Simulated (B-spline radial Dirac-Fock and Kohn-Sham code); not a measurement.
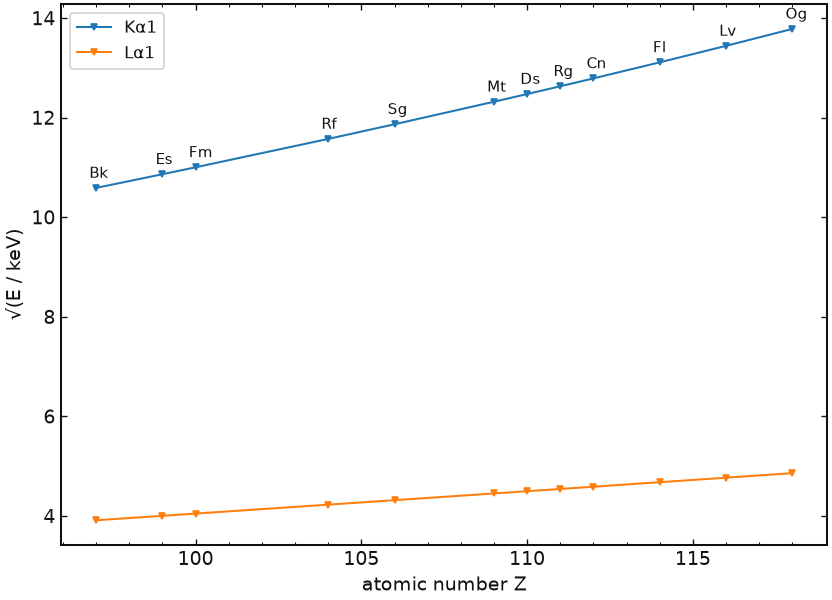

Figure. A Moseley plot: square roots of X-ray line energies of free neutral atoms against atomic number. Species: Bk, Es, Fm, Rf, Sg, Mt, Ds, Rg, Cn, Fl, Lv and Og. The calculation used Dirac–Fock ΔSCF (average of configuration, Fermi nucleus, Breit and QED terms, no correlation) (a B-spline radial atomic code).

Kα1 runs from 112.1 keV (Bk) to 190.0 keV (Og), and its square root rises by 0.152 √keV a unit of Z on average; Lα1 runs from 15.30 keV (Bk) to 23.60 keV (Og), and its square root rises by 0.0450 √keV a unit of Z on average. The non-relativistic hydrogen-like slope for Kα1 is 0.101 √keV.
